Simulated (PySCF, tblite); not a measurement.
# heptafluoropropyl bromide (C₃BrF₇): geometry, infrared bands, NMR shifts, spin-spin couplings and electronic excitations, part 2 of 2

tblite 0.8.0 and PySCF 2.14.0. Atoms count from 0. The steps go on from the part before.

## 6. J couplings: B3LYP/pcSseg-1+pcJ-1

The job: settings as JSON, then the geometry in Å.

```
{"job": {"kind": "j", "xc": "B3LYP", "basis": "pcJ-1"}, "charge": 0, "multiplicity": 1}
F     -2.355436     0.124095    -0.598535
C     -1.340070     0.042837     0.247014
F     -1.400639     1.060089     1.090676
F     -1.435196    -1.090203     0.924889
C     -0.018612     0.090843    -0.563552
F      0.047964     1.291511    -1.142183
F     -0.080763    -0.856887    -1.499878
C      1.258924    -0.134690     0.281583
F      1.237752    -1.357887     0.793891
F      1.292919     0.747813     1.272815
Br     2.830198     0.071208    -0.824933
```

Level: B3LYP/pcJ-1 Br:pcSseg-1 indirect spin-spin coupling, non-relativistic, gas phase.

Standard output:

```text
coarse grid: 59976 points
cycle   1  E = -3386.7758078082  dE =  8.844e-01  |g| = 1.587e+00  |ddm| = 3.211e+00
cycle   2  E = -3386.0770589833  dE =  6.987e-01  |g| = 2.630e+00  |ddm| = 2.026e+00
cycle   3  E = -3387.1085495247  dE = -1.031e+00  |g| = 2.272e-01  |ddm| = 1.413e+00
cycle   4  E = -3387.1130717178  dE = -4.522e-03  |g| = 1.034e-01  |ddm| = 1.954e-01
cycle   5  E = -3387.1144848628  dE = -1.413e-03  |g| = 2.841e-02  |ddm| = 9.308e-02
cycle   6  E = -3387.1146232713  dE = -1.384e-04  |g| = 4.469e-03  |ddm| = 2.086e-02
cycle   7  E = -3387.1146259712  dE = -2.700e-06  |g| = 1.267e-03  |ddm| = 4.037e-03
final grid: 127928 points
cycle   8  E = -3387.1144380707  dE =  1.218e-07  |g| = 1.809e-03  |ddm| = 2.458e-03
cycle   9  E = -3387.1144375261  dE =  5.446e-07  |g| = 2.713e-03  |ddm| = 2.712e-03
cycle  10  E = -3387.1144385470  dE = -1.021e-06  |g| = 1.601e-04  |ddm| = 1.532e-03
cycle  11  E = -3387.1144385513  dE = -4.326e-09  |g| = 1.894e-05  |ddm| = 1.258e-04
cycle  12  E = -3387.1144385514  dE = -4.820e-11  |g| = 6.662e-06  |ddm| = 1.574e-05
converged SCF energy = -3387.1144385514

Indirect spin-spin couplings (Hz)
  i      j    bonds     total        FC       PSO       DSO        SD
  0 F    1 C    1   -361.645  -331.194   -39.705     1.696     7.559
  0 F    2 F    2     57.841    33.790   -25.996     0.050    49.998
  0 F    3 F    2     60.448    33.480   -23.936     0.061    50.843
  0 F    4 C    2     32.481    29.789     0.424     0.496     1.772
  0 F    5 F    3    -22.719    -8.070   -14.417     0.687    -0.919
  0 F    6 F    3    -22.943    -6.359   -18.863     0.912     1.367
  0 F    7 C    3      2.305     2.401     0.115    -0.104    -0.107
  0 F    9 F    4     -0.265     0.163     1.167    -0.976    -0.620
  1 C    2 F    1   -357.624  -328.418   -38.749     1.724     7.820
  1 C    3 F    1   -356.881  -328.671   -37.942     1.725     8.007
  1 C    5 F    2     35.537    35.722    -1.847     0.614     1.049
  1 C    6 F    2     34.569    34.794    -1.993     0.603     1.165
  1 C    8 F    3     -2.521    -2.645    -0.170     0.368    -0.074
  1 C    9 F    3     -2.484    -2.581    -0.277     0.432    -0.059
  2 F    3 F    2     55.582    28.723   -22.369     0.138    49.090
  2 F    4 C    2     41.847    40.837    -0.807     0.543     1.273
  2 F    5 F    3    -17.372    -3.575   -14.674     0.949    -0.073
  2 F    6 F    3     19.083   -13.009    13.079    -1.277    20.290
  2 F    7 C    3     -1.718    -2.011    -0.029     0.340    -0.019
  2 F    8 F    4      0.425    -1.267     2.244    -0.180    -0.371
  2 F    9 F    4     23.726    30.799   -11.080     1.681     2.326
  3 F    4 C    2     44.440    43.250    -0.714     0.550     1.354
  3 F    5 F    3     21.211   -12.352    13.184    -1.260    21.638
  3 F    6 F    3    -14.079    -2.912    -8.889     0.671    -2.949
  3 F    7 C    3     -2.245    -2.528    -0.137     0.411     0.009
  3 F    8 F    4     27.957    36.148   -12.332     1.726     2.415
  3 F    9 F    4      0.643    -0.721     2.419     0.337    -1.393
  4 C    5 F    1   -321.889  -312.457   -22.602     1.757    11.413
  4 C    6 F    1   -322.862  -313.266   -22.699     1.751    11.351
  4 C    8 F    2     33.664    33.829    -1.892     0.637     1.089
  4 C    9 F    2     36.285    36.426    -1.855     0.646     1.067
  5 F    6 F    2    260.992    38.720   136.921     0.559    84.793
  5 F    7 C    2     39.873    42.128    -3.661     0.700     0.707
  5 F    8 F    3     -9.294   -30.640     1.969    -1.134    20.511
  5 F    9 F    3    -11.313    -2.281    -7.552     0.928    -2.408
  6 F    7 C    2     39.296    41.322    -3.392     0.697     0.668
  6 F    8 F    3    -13.188    -2.672   -11.360     1.102    -0.258
  6 F    9 F    3     -7.513   -28.863     1.679    -1.127    20.798
  7 C    8 F    1   -386.381  -355.928   -38.180     1.849     5.879
  7 C    9 F    1   -385.083  -355.803   -37.259     1.848     6.132
  8 F    9 F    2    110.634    29.739    20.909     0.619    59.368
```

Wall time 66 s (2 threads of Intel Xeon 6975P-C, shared host); peak memory 1.5 GiB.

Couplings of 1 Hz or more, nine at most for each number of bonds, with means over like pairs (isotopes 13C, 19F):

| pair | bonds | J (Hz) | Fermi contact (Hz) | dihedral (°) |
| --- | --- | --- | --- | --- |
| C7–F8 | 1 | -385.7 | -355.9 | – |
| F0–C1 | 1 | -358.7 | -329.4 | – |
| C4–F5 | 1 | -322.4 | -312.9 | – |
| F5–F6 | 2 | 261.0 | 38.7 | – |
| F8–F9 | 2 | 110.6 | 29.7 | – |
| F0–F2 | 2 | 58.0 | 32.0 | – |
| F0–C4 | 2 | 39.6 | 38.0 | – |
| F5–C7 | 2 | 39.6 | 41.7 | – |
| C1–F5 | 2 | 35.1 | 35.3 | – |
| C4–F8 | 2 | 35.0 | 35.1 | – |
| F5–F9 | 3 | -12.3 | -2.5 | 64 |
| F5–F8 | 3 | -8.4 | -29.8 | -176 |
| F0–F5 | 3 | -6.1 | -7.7 | – |
| C1–F8 | 3 | -2.5 | -2.6 | 64 |
| F0–F9 | 4 | 8.7 | 10.9 | – |

Where two rows join the same classes of atoms, they are the two kinds of pair (J and J′ of an AA′XX′ pattern), each a mean over its own pairs alone.

The response was solved for the nuclei of F alone, so couplings that need other nuclei can be missing.

Quadrupole couplings from the field gradients of the same density:

| atom | isotope | eQq/h (MHz) | η |
| --- | --- | --- | --- |
| Br10 | 79Br | 629.4 | 0.02 |

## 7. Excited states and response: wB97X-D/def2-SVPD

Same as in step 6 but for these lines:

```diff
@@ -1,2 +1,2 @@
-{"job": {"kind": "j", "xc": "B3LYP", "basis": "pcJ-1"}, "charge": 0, "multiplicity": 1}
+{"job": {"kind": "uv", "xc": "wB97X-D", "basis": "def2-SVPD", "ip": false}, "charge": 0, "multiplicity": 1}
 F     -2.355436     0.124095    -0.598535
```

With the program's defaults for keys left out, this is: TDDFT wB97X-D/def2-SVPD, vertical, gas phase, core orbitals frozen in the response.

Standard output:

```text
coarse grid: 59976 points
cycle   1  E = -3385.8942786527  dE =  1.231e+00  |g| = 1.472e+00  |ddm| = 4.204e+00
cycle   2  E = -3385.6820929802  dE =  2.122e-01  |g| = 1.964e+00  |ddm| = 3.418e+00
cycle   3  E = -3386.3097159668  dE = -6.276e-01  |g| = 8.859e-02  |ddm| = 1.864e+00
cycle   4  E = -3386.3109073906  dE = -1.191e-03  |g| = 4.152e-02  |ddm| = 1.639e-01
cycle   5  E = -3386.3111968977  dE = -2.895e-04  |g| = 1.378e-02  |ddm| = 6.048e-02
cycle   6  E = -3386.3112318968  dE = -3.500e-05  |g| = 3.028e-03  |ddm| = 1.806e-02
cycle   7  E = -3386.3112353693  dE = -3.472e-06  |g| = 8.363e-04  |ddm| = 9.748e-03
final grid: 127928 points
cycle   8  E = -3386.3105127787  dE = -1.110e-06  |g| = 1.274e-03  |ddm| = 1.216e-02
cycle   9  E = -3386.3105127548  dE =  2.389e-08  |g| = 1.416e-03  |ddm| = 2.676e-03
cycle  10  E = -3386.3105130623  dE = -3.074e-07  |g| = 1.061e-04  |ddm| = 1.170e-03
cycle  11  E = -3386.3105130660  dE = -3.682e-09  |g| = 4.644e-05  |ddm| = 2.930e-04
cycle  12  E = -3386.3105130669  dE = -9.113e-10  |g| = 1.454e-05  |ddm| = 2.031e-04
converged SCF energy = -3386.3105130669

Static polarisability (au): isotropic 63.807, principal 56.937 57.677 76.806

Singlet excitations
state   eV       nm        f      main configurations
  1   6.2408    198.7   0.00009   H->L 0.97
  2   6.2879    197.2   0.00182   H-1->L 0.96
  3   8.4308    147.1   0.23413   H-2->L 0.86
  4   9.0113    137.6   0.10554   H->L+1 0.89
  5   9.0730    136.7   0.11343   H-1->L+1 0.88
  6   9.4172    131.7   0.00072   H-1->L+2 0.43, H-1->L+6 0.18, H-1->L+3 0.09
  7   9.4786    130.8   0.02668   H->L+2 0.32, H->L+6 0.18
  8   9.6689    128.2   0.00120   H->L+5 0.70
  9   9.7952    126.6   0.08377   H-1->L+5 0.45, H-3->L 0.23
 10  10.0315    123.6   0.00154   H->L+6 0.32, H-1->L+4 0.31, H->L+2 0.14

Triplet excitations (Tamm-Dancoff, eV): 5.5018 5.5613 7.1598 8.8884
```

Wall time 43 s (2 threads of Intel Xeon 6975P-C, shared host); peak memory 1.5 GiB.

Frontier orbitals and where they lie:

| orbital | eV | atoms |
| --- | --- | --- |
| HOMO−3 | -14.04 | Br10 16 %, F5 12 %, F6 11 % |
| HOMO−2 | -12.53 | Br10 20 %, C4 13 %, C7 12 % |
| HOMO−1 | -11.28 | Br10 84 %, C7 8 % |
| HOMO | -11.22 | Br10 85 %, C7 6 % |
| LUMO | 0.37 | Br10 58 %, C7 26 % |
| LUMO+1 | 2.14 | Br10 52 %, C7 10 %, C4 7 % |
| LUMO+2 | 2.53 | Br10 24 %, F6 15 %, C4 10 % |

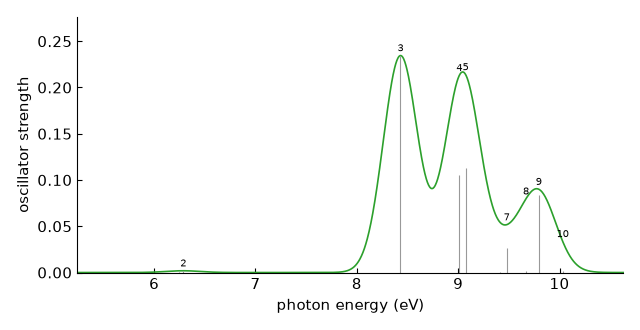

Absorption spectrum from the 10 singlet states computed; above the last one it falls off for lack of states. Lines are broadened to a width of 0.40 eV (Gaussian).

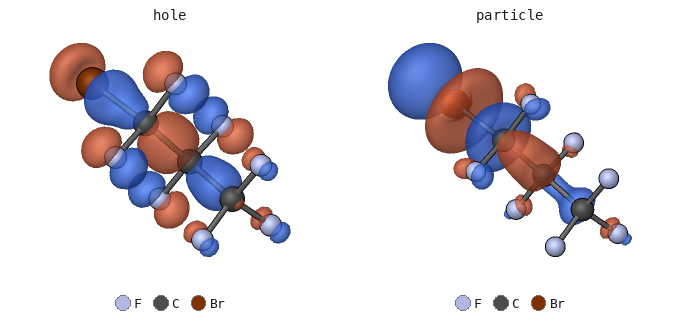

Leading natural transition orbitals of singlet state 3: the electron leaves the hole (left) for the particle orbital (right).

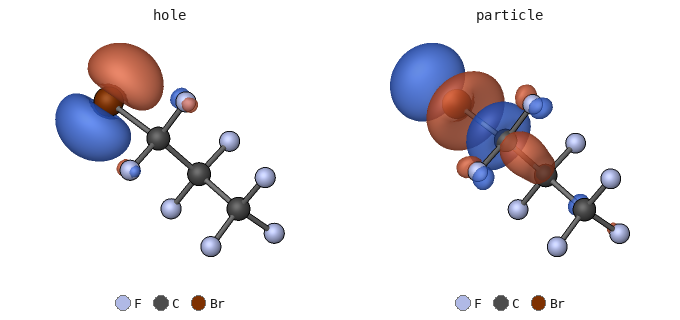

Leading natural transition orbitals of singlet state 1: the electron leaves the hole (left) for the particle orbital (right).

Ground-state properties from the same run:

| property | computed |
| --- | --- |
| dipole moment (D) | 0.55 |
| polarisability (Å³) | 9.46 |
| HOMO–LUMO gap (eV) | 11.59 |
| −ε(HOMO) (eV) | 11.22 |

## 8. Nuclear shieldings: wB97X-D/pcSseg-2

Same as in step 7 but for these lines:

```diff
@@ -1,2 +1,2 @@
-{"job": {"kind": "uv", "xc": "wB97X-D", "basis": "def2-SVPD", "ip": false}, "charge": 0, "multiplicity": 1}
+{"job": {"kind": "nmr", "xc": "wB97X-D", "basis": "pcSseg-2", "pop": false}, "charge": 0, "multiplicity": 1}
 F     -2.355436     0.124095    -0.598535
```

Level: GIAO wB97X-D/pcSseg-2 NMR shielding, non-relativistic, gas phase.

Standard output:

```text
coarse grid: 59976 points
cycle   1  E = -3387.1310449872  dE =  1.126e+00  |g| = 1.829e+00  |ddm| = 2.561e+00
cycle   2  E = -3386.8633662206  dE =  2.677e-01  |g| = 2.249e+00  |ddm| = 1.745e+00
cycle   3  E = -3387.5833023938  dE = -7.199e-01  |g| = 2.013e-01  |ddm| = 1.022e+00
cycle   4  E = -3387.5871484277  dE = -3.846e-03  |g| = 7.557e-02  |ddm| = 9.239e-02
cycle   5  E = -3387.5876229728  dE = -4.745e-04  |g| = 1.310e-02  |ddm| = 3.123e-02
cycle   6  E = -3387.5876539868  dE = -3.101e-05  |g| = 5.570e-03  |ddm| = 1.107e-02
cycle   7  E = -3387.5876605662  dE = -6.579e-06  |g| = 1.401e-03  |ddm| = 5.342e-03
final grid: 127928 points
cycle   8  E = -3387.5872649177  dE = -3.289e-06  |g| = 1.985e-03  |ddm| = 5.274e-03
cycle   9  E = -3387.5872648697  dE =  4.798e-08  |g| = 2.094e-03  |ddm| = 1.576e-03
cycle  10  E = -3387.5872653661  dE = -4.964e-07  |g| = 1.986e-04  |ddm| = 7.489e-04
cycle  11  E = -3387.5872653732  dE = -7.083e-09  |g| = 7.807e-05  |ddm| = 1.655e-04
cycle  12  E = -3387.5872653749  dE = -1.659e-09  |g| = 1.702e-05  |ddm| = 1.151e-04
cycle  13  E = -3387.5872653750  dE = -1.255e-10  |g| = 7.130e-06  |ddm| = 3.390e-05
converged SCF energy = -3387.5872653750

GIAO shielding tensors (ppm)
atom      isotropic    diamagn.    paramagn.     s11        s22        s33       span
  0 F      269.803     465.009    -195.206    198.286    263.247    347.876    149.590
  1 C       55.864     241.974    -186.110     44.559     59.702     63.329     18.771
  2 F      268.138     467.171    -199.032    196.720    270.188    337.507    140.786
  3 F      270.129     467.327    -197.198    199.184    273.023    338.180    138.996
  4 C       69.304     243.786    -174.481     52.333     76.447     79.134     26.800
  5 F      312.034     466.293    -154.259    240.349    333.286    362.466    122.116
  6 F      315.524     466.206    -150.682    241.541    337.215    367.815    126.274
  7 C       42.911     240.889    -197.977     24.126     38.386     66.222     42.096
  8 F      250.228     467.224    -216.997    170.022    269.898    310.764    140.742
  9 F      252.654     467.291    -214.637    172.269    273.137    312.556    140.287
 10 Br    1795.737    3122.639   -1326.903   1053.751   1370.238   2963.221   1909.470
```

It took 70 s on 2 threads of Intel Xeon 6975P-C, shared host; peak memory 2.8 GiB.

In short: δ C7 141.5, C1 128.6, C4 115.1, F8 -65.0 ppm (means over like atoms).

## 9. Comparing the runs: NMR shifts

Shifts (ppm) of some atoms, chosen among heavy atoms and hydrogens apart, means over like atoms, with basis size and wall time:

| run | C1 | C4 | F0 | F5 | Br10 | functions | time |
| --- | --- | --- | --- | --- | --- | --- | --- |
| PBE0/pcSseg-1 | 123.8 | 109.8 | -91.0 | -136.8 | 767 | 211 | 20 s |
| wB97X-D/pcSseg-2 | 128.6 | 115.1 | -82.9 | -127.4 | 782 | 423 | 70 s |

## 10. Results

This closing draws on all 2 parts.

| quantity | value |
| --- | --- |
| strongest single infrared mode (GFN2-xTB) | 1132 cm⁻¹, 553 km/mol |
| zero-point energy (GFN2-xTB) | 22.0 kcal/mol |
| point group | C1 |
| rotational constants (main isotopes) | 1.60, 0.53, 0.50 GHz |
| 13C shifts against TMS (PBE0/pcSseg-1) | 136.9, 123.8, 109.8 ppm |
| 19F shifts against CFCl3 (PBE0/pcSseg-1, means over atoms taken as alike) | -69.2, -91.0, -136.8 ppm |
| 79Br shifts against HBr (PBE0/pcSseg-1) | 767 ppm |
| surface potential, least and greatest | -0.16 V and 1.14 V |
| largest coupling of the table (B3LYP/pcSseg-1+pcJ-1) | 1J(C,F) C7–F8, -385.7 Hz |
| lowest singlet (wB97X-D/def2-SVPD) | 6.24 eV (199 nm), f = 0.000 |
| brightest single state of those computed | state 3, 8.43 eV, f = 0.234 |
| lowest triplet | 5.50 eV |
| range of the shift of Br10 | 767 to 782 ppm |

In words: The lowest mode is slightly imaginary (5i cm⁻¹), a soft motion within the noise of the Hessian, so the minimum is not strictly shown. The strongest single mode, at 1132 cm⁻¹, moves mainly C1. Unscaled tight-binding wavenumbers are off by several per cent, some by more. Its intensities can rank the bands wrongly. Over 4 steps the energy fell by 0.059 eV; of the close pairs, C7–F8 changed most, 1.350 to 1.326 Å (PBE0/def2-SVP). By nearest atom (PBE0/pcSseg-1), the HOMO sits on Br10 91 % and the LUMO on Br10 50 %; C7 34 %. Of the pairs tabulated at B3LYP/pcSseg-1+pcJ-1, C7–F8 (mean over like pairs) couples most strongly (-385.7 Hz; Fermi contact -355.9 Hz). Couplings across rotatable bonds belong to this one conformer; where others are populated, the observed values are averages. Density functionals describe couplings to fluorine poorly, F–F couplings above all, so those rows are rough. The lowest singlet, at 6.24 eV, is HOMO→LUMO 0.97 and is dark; of the 10 states computed, the strongest absorption comes from state 3 at 8.43 eV. The lowest triplet lies 0.74 eV below the lowest singlet (triplets in Tamm-Dancoff, singlets in full TDDFT). In ppm, Br10 moves most: its shift spreads over 15 ppm, from 767 (PBE0/pcSseg-1) to 782 (wB97X-D/pcSseg-2). Spin-orbit coupling is left out, which matters for shieldings and couplings at and beside the heavy atoms.
